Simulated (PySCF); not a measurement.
Geometry relaxation of C3H7BSi

System: C3H7BSi.
Method: PBE0-D3(BJ)/def2-SVP geometry optimisation, gas phase (PySCF 2.14.0).

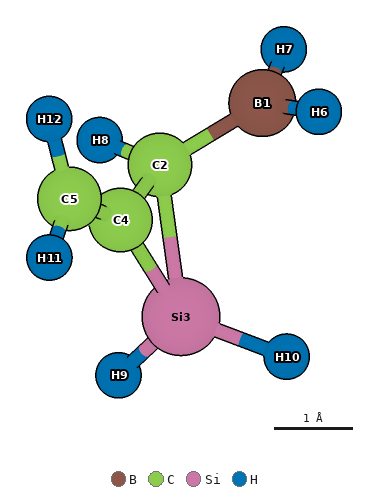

Figure 1. The structure as given in the input (ball-and-stick view, seen at a tilt; atoms are numbered from 1 in the order of the input). Bond lengths as drawn: B–C 1.54 Å, B–H 1.15 to 1.19 Å, C–C 1.32 to 1.47 Å, C–H 1.08 to 1.09 Å, C–Si 1.85 to 1.97 Å and H–Si 1.43 to 1.47 Å.

## Input
```
{"job": {"xc": "PBE0", "basis": "def2-SVP", "d3": "d3bj", "grid": 1, "shake": 0.01, "kind": "geom"}, "charge": 0, "multiplicity": 1}
B      1.773150    -0.107910     0.627310
C      0.629850    -0.357230    -0.367750
Si    -0.927580    -1.242190     0.445260
C     -0.629860     0.402360    -0.355630
C     -1.092170     1.566890    -0.775900
H      1.557300     0.604250     1.556090
H      2.811200    -0.589220     0.477480
H      0.904770    -0.759330    -1.343620
H     -1.476020    -2.326220    -0.304290
H     -0.967050    -1.386290     1.907270
H     -2.120190     1.890610    -0.625390
H     -0.423720     2.276010    -1.249860
```

The first line tells a small driver script what to run in PySCF; the rest is the geometry in Å.

Command:
```bash
OMP_NUM_THREADS=1 python <driver script> task.json out
```

## Log
```
step   0  E = -432.28405021  max force = 0.032337
step   1  E = -432.29128469  max force = 0.006923
step   2  E = -432.29196957  max force = 0.005684
step   3  E = -432.29259498  max force = 0.005461
step   4  E = -432.29317248  max force = 0.005953
step   5  E = -432.29363029  max force = 0.002838
step   6  E = -432.29372990  max force = 0.001337
step   7  E = -432.29375408  max force = 0.000724
step   8  E = -432.29376551  max force = 0.000541
step   9  E = -432.29376892  max force = 0.000554
step  10  E = -432.29377099  max force = 0.000238
optimisation converged
```

## Trajectory as extended XYZ (Å, eV, eV/Å), 11 frames, from step=0 to step=10
```
12
Properties=species:S:1:pos:R:3:forces:R:3 step=0 energy=-11763.04816
B     1.7732   -0.1079    0.6273   -1.6628   0.3065  -0.2340
C     0.6299   -0.3572   -0.3678    0.5449   0.0655   0.1540
Si   -0.9276   -1.2422    0.4453    0.9566   1.5716   0.0651
C    -0.6299    0.4024   -0.3556   -0.8033  -0.6608   0.4885
C    -1.0922    1.5669   -0.7759   -0.0272   0.1856   0.1231
H     1.5573    0.6042    1.5561   -0.0314   0.2279   0.5136
H     2.8112   -0.5892    0.4775    1.3024  -0.6729  -0.1915
H     0.9048   -0.7593   -1.3436    0.0594  -0.3759  -0.2769
H    -1.4760   -2.3262   -0.3043   -0.4320  -0.8915  -0.6203
H    -0.9670   -1.3863    1.9073    0.0217  -0.0072   0.2464
H    -2.1202    1.8906   -0.6254   -0.2023  -0.0742   0.0294
H    -0.4237    2.2760   -1.2499    0.2741   0.3256  -0.2973
12
Properties=species:S:1:pos:R:3:forces:R:3 step=1 energy=-11763.24502
B     1.7093   -0.0995    0.6301    0.1593  -0.1775  -0.1533
C     0.6507   -0.2808   -0.4451    0.0526   0.3560  -0.0511
Si   -0.7744   -1.2074    0.4881   -0.0520   0.0611  -0.1410
C    -0.6774    0.4066   -0.3624    0.0261  -0.1115   0.0619
C    -1.1849    1.5562   -0.7957   -0.0296  -0.0781   0.0609
H     1.4739    0.5456    1.6250   -0.0718  -0.0350   0.0845
H     2.8005   -0.6234    0.4967   -0.1626   0.0311   0.0450
H     0.9228   -0.7132   -1.4187    0.0077  -0.1144   0.0427
H    -1.3373   -2.3773   -0.2409    0.0412   0.0553   0.0790
H    -0.7501   -1.3378    1.9638    0.0213   0.0205   0.0109
H    -2.2249    1.8360   -0.6018    0.0255  -0.0113   0.0033
H    -0.5648    2.2678   -1.3528   -0.0178   0.0038  -0.0428
12
Properties=species:S:1:pos:R:3:forces:R:3 step=2 energy=-11763.26366
B     1.7181   -0.1250    0.6319   -0.1619  -0.1347   0.0983
C     0.6606   -0.2461   -0.4482    0.1215   0.2552  -0.2923
Si   -0.7564   -1.1792    0.4870   -0.0214  -0.0237   0.0587
C    -0.6751    0.4251   -0.3712    0.1708  -0.0508   0.1193
C    -1.2030    1.5629   -0.8075   -0.0648  -0.0436  -0.0159
H     1.4576    0.4669    1.6564    0.0408   0.0129   0.0305
H     2.7880   -0.6796    0.5049   -0.0451   0.0196  -0.0078
H     0.9348   -0.6907   -1.4162   -0.0292  -0.0663  -0.0007
H    -1.3057   -2.3603   -0.2242    0.0022  -0.0048   0.0192
H    -0.7210   -1.2986    1.9639   -0.0021   0.0163  -0.0015
H    -2.2456    1.8201   -0.6011   -0.0040   0.0140  -0.0233
H    -0.6089    2.2775   -1.3895   -0.0067   0.0059   0.0154
12
Properties=species:S:1:pos:R:3:forces:R:3 step=3 energy=-11763.28068
B     1.7031   -0.1589    0.6412   -0.2233  -0.1401   0.2341
C     0.6763   -0.2042   -0.4677    0.0834   0.2159  -0.2771
Si   -0.7278   -1.1456    0.4848    0.0083  -0.1323   0.2808
C    -0.6634    0.4489   -0.3811    0.1290   0.0290   0.0195
C    -1.2233    1.5704   -0.8181   -0.0466   0.0092  -0.1101
H     1.4493    0.3772    1.7017    0.0285   0.0584  -0.0996
H     2.7429   -0.7527    0.5105    0.1257  -0.0437  -0.0266
H     0.9505   -0.6709   -1.4266   -0.0422   0.0413  -0.0032
H    -1.2615   -2.3470   -0.1945   -0.0316  -0.0463  -0.0521
H    -0.6770   -1.2428    1.9631   -0.0287   0.0020  -0.0093
H    -2.2711    1.8045   -0.6128   -0.0136  -0.0024   0.0171
H    -0.6548    2.2939   -1.4142    0.0112   0.0091   0.0264
12
Properties=species:S:1:pos:R:3:forces:R:3 step=4 energy=-11763.29639
B     1.6847   -0.2116    0.6516   -0.2107  -0.0395   0.2268
C     0.6981   -0.1555   -0.4886    0.0651   0.0622  -0.2251
Si   -0.6923   -1.1123    0.4915    0.0183  -0.1474   0.3061
C    -0.6443    0.4764   -0.3914    0.1147   0.0722  -0.0185
C    -1.2402    1.5776   -0.8335   -0.0637   0.0039  -0.0802
H     1.4203    0.3038    1.7195    0.0676   0.0666  -0.0880
H     2.7005   -0.8455    0.5287    0.1243  -0.0669  -0.0275
H     0.9658   -0.6387   -1.4411   -0.0376   0.0903  -0.0401
H    -1.2196   -2.3275   -0.1679   -0.0257  -0.0364  -0.0684
H    -0.6348   -1.1889    1.9703   -0.0595  -0.0101  -0.0147
H    -2.2923    1.7775   -0.6147   -0.0093   0.0166   0.0058
H    -0.7026    2.3177   -1.4380    0.0166  -0.0113   0.0238
12
Properties=species:S:1:pos:R:3:forces:R:3 step=5 energy=-11763.30885
B     1.6675   -0.2547    0.6627   -0.0271   0.0213   0.0645
C     0.7179   -0.1140   -0.5018    0.0032  -0.0720  -0.0578
Si   -0.6630   -1.0932    0.5058    0.0253  -0.0692   0.1459
C    -0.6270    0.4956   -0.3941   -0.0024   0.0856   0.0175
C    -1.2558    1.5759   -0.8445   -0.0087   0.0232  -0.0613
H     1.4284    0.2760    1.7266    0.0083   0.0259  -0.0363
H     2.6603   -0.9299    0.5387    0.0452  -0.0373  -0.0144
H     0.9753   -0.5986   -1.4561   -0.0075   0.0626  -0.0380
H    -1.1871   -2.3094   -0.1595    0.0025  -0.0067  -0.0368
H    -0.6278   -1.1597    1.9843   -0.0547  -0.0084  -0.0014
H    -2.3095    1.7623   -0.6203   -0.0002  -0.0257   0.0141
H    -0.7359    2.3226   -1.4555    0.0161   0.0006   0.0040
12
Properties=species:S:1:pos:R:3:forces:R:3 step=6 energy=-11763.31156
B     1.6717   -0.2592    0.6631    0.0140   0.0191  -0.0276
C     0.7208   -0.1130   -0.5010   -0.0087  -0.0687   0.0041
Si   -0.6630   -1.0946    0.5142    0.0344   0.0111   0.0014
C    -0.6229    0.4973   -0.3896    0.0324   0.0389   0.0224
C    -1.2535    1.5742   -0.8463   -0.0379  -0.0246   0.0021
H     1.4424    0.2929    1.7169   -0.0166  -0.0115   0.0162
H     2.6631   -0.9414    0.5389   -0.0129  -0.0019  -0.0010
H     0.9721   -0.5881   -1.4618   -0.0006   0.0167  -0.0077
H    -1.1872   -2.3038   -0.1669    0.0119   0.0047  -0.0021
H    -0.6548   -1.1631    1.9927   -0.0172   0.0011   0.0034
H    -2.3088    1.7465   -0.6189    0.0012   0.0293  -0.0110
H    -0.7365    2.3251   -1.4550   -0.0001  -0.0141  -0.0002
12
Properties=species:S:1:pos:R:3:forces:R:3 step=7 energy=-11763.31222
B     1.6709   -0.2624    0.6620    0.0110  -0.0009  -0.0222
C     0.7222   -0.1108   -0.5025   -0.0190  -0.0321  -0.0036
Si   -0.6574   -1.0933    0.5188    0.0216   0.0241  -0.0122
C    -0.6212    0.4992   -0.3867   -0.0231   0.0157   0.0372
C    -1.2560    1.5730   -0.8458    0.0208  -0.0040  -0.0248
H     1.4362    0.2861    1.7167   -0.0024  -0.0098   0.0161
H     2.6601   -0.9484    0.5385   -0.0152   0.0128   0.0023
H     0.9708   -0.5814   -1.4662    0.0040   0.0036  -0.0002
H    -1.1774   -2.3026   -0.1654    0.0050   0.0051   0.0034
H    -0.6586   -1.1604    1.9974   -0.0075  -0.0042   0.0004
H    -2.3101    1.7563   -0.6212    0.0041  -0.0163   0.0111
H    -0.7362    2.3176   -1.4593    0.0006   0.0061  -0.0074
12
Properties=species:S:1:pos:R:3:forces:R:3 step=8 energy=-11763.31253
B     1.6695   -0.2646    0.6620    0.0121  -0.0163  -0.0085
C     0.7231   -0.1090   -0.5033   -0.0172  -0.0021  -0.0036
Si   -0.6543   -1.0896    0.5215    0.0078   0.0200  -0.0062
C    -0.6196    0.5019   -0.3859   -0.0049   0.0023   0.0278
C    -1.2556    1.5734   -0.8485    0.0049  -0.0089  -0.0142
H     1.4341    0.2752    1.7214   -0.0016   0.0003  -0.0023
H     2.6569   -0.9519    0.5362   -0.0004   0.0089   0.0035
H     0.9709   -0.5779   -1.4680    0.0091  -0.0003   0.0034
H    -1.1718   -2.2993   -0.1634   -0.0038   0.0017   0.0025
H    -0.6615   -1.1554    2.0002   -0.0039  -0.0078  -0.0009
H    -2.3091    1.7534   -0.6191   -0.0003   0.0002  -0.0011
H    -0.7394    2.3167   -1.4668   -0.0019   0.0020  -0.0003
12
Properties=species:S:1:pos:R:3:forces:R:3 step=9 energy=-11763.31262
B     1.6712   -0.2654    0.6615   -0.0050  -0.0022   0.0009
C     0.7225   -0.1098   -0.5018   -0.0028   0.0051  -0.0126
Si   -0.6549   -1.0885    0.5234   -0.0005   0.0094  -0.0074
C    -0.6199    0.5023   -0.3843    0.0038  -0.0006   0.0285
C    -1.2551    1.5729   -0.8498    0.0009  -0.0059  -0.0129
H     1.4348    0.2718    1.7222    0.0016   0.0010  -0.0018
H     2.6606   -0.9488    0.5339    0.0024  -0.0001   0.0016
H     0.9705   -0.5774   -1.4670    0.0059  -0.0010   0.0018
H    -1.1735   -2.2967   -0.1630   -0.0059  -0.0017   0.0032
H    -0.6653   -1.1562    2.0019    0.0013  -0.0058   0.0000
H    -2.3088    1.7533   -0.6216   -0.0002   0.0023  -0.0001
H    -0.7386    2.3152   -1.4691   -0.0016  -0.0004  -0.0010
12
Properties=species:S:1:pos:R:3:forces:R:3 step=10 energy=-11763.31268
B     1.6711   -0.2666    0.6612   -0.0067   0.0041   0.0036
C     0.7228   -0.1103   -0.5023    0.0024   0.0034  -0.0051
Si   -0.6547   -1.0868    0.5252   -0.0047  -0.0034  -0.0032
C    -0.6188    0.5030   -0.3826    0.0050   0.0074   0.0122
C    -1.2538    1.5724   -0.8509   -0.0047  -0.0034  -0.0108
H     1.4328    0.2703    1.7217    0.0032   0.0001  -0.0003
H     2.6615   -0.9484    0.5346    0.0038  -0.0040  -0.0001
H     0.9708   -0.5774   -1.4678    0.0026  -0.0004   0.0009
H    -1.1769   -2.2935   -0.1613   -0.0049  -0.0018   0.0019
H    -0.6662   -1.1566    2.0036    0.0042  -0.0039   0.0013
H    -2.3073    1.7538   -0.6222    0.0000   0.0038   0.0006
H    -0.7379    2.3129   -1.4730   -0.0003  -0.0020  -0.0011
```

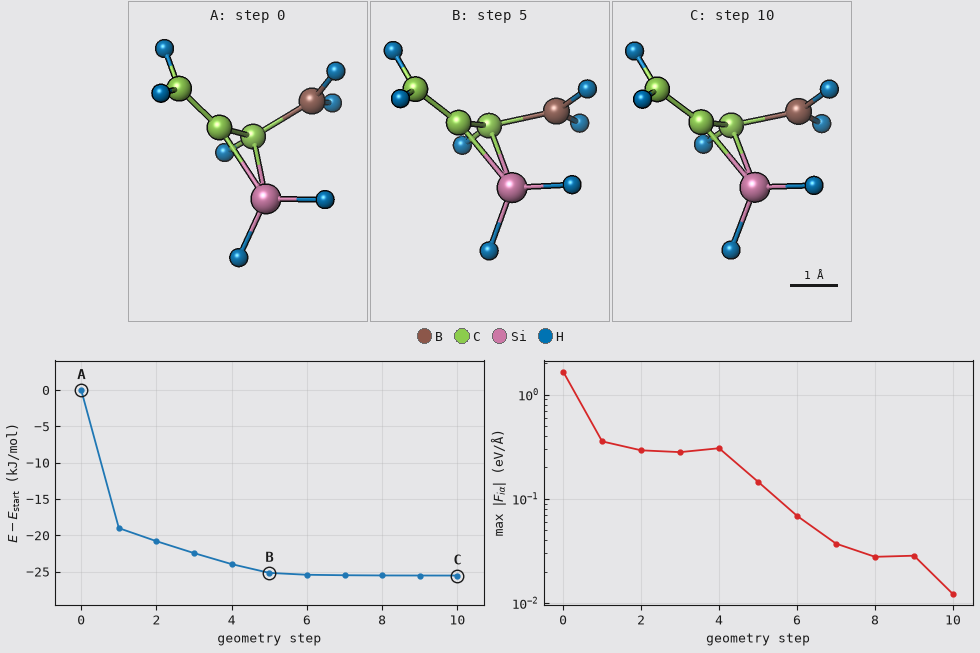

Figure 2. Frames of the relaxation (ball-and-stick view, seen at a tilt) above the curves, on which the letters mark them (steps are counted from 0).

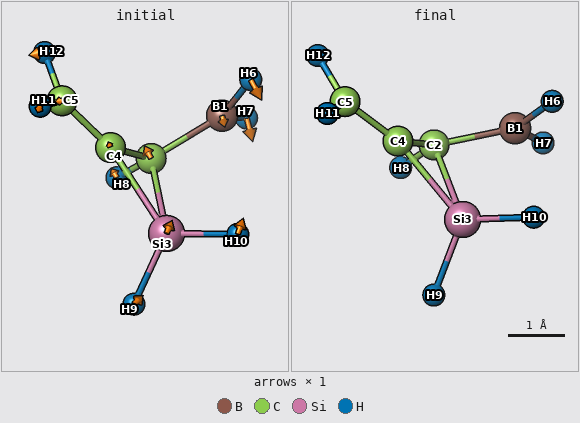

Figure 3. Before (left) and after (right) the relaxation, at one scale (ball-and-stick view, seen at a tilt). The orange arrows give the displacements, at true length. The largest move after the best rigid fit is that of H7, 0.47 Å. By element the largest moves are H 0.47 Å, Si 0.30 Å, C 0.28 Å, B 0.24 Å. Among the contacts that change: Si3–H9 1.427 → 1.483 Å, B1–H7 1.154 → 1.209 Å, B1–C2 1.536 → 1.509 Å, B1–H6 1.190 → 1.212 Å. Among the angles that change: B1–C2–Si3 113.2° → 89.2°, C2–Si3–H10 118.5° → 123.2°, B1–C2–H8 116.9° → 119.4°. After 10 geometry steps the energy has fallen by 25.5 kJ/mol. Largest force component: 1.7 eV/Å at the start, 0.012 eV/Å at the end. (Atoms are counted from 1 in the order of the input.)

## Summary

| quantity | value |
| --- | --- |
| outcome | converged |
| total energy | −432.293771 hartree |
| dipole moment | 2.00 D |
| point group | C1 |
| hardware | 1 CPU thread, shared host |
| wall time | 47 s |
| peak memory | 0.46 GiB |

Hardware: one thread of Arm Neoverse V1. The machine was shared with other jobs.
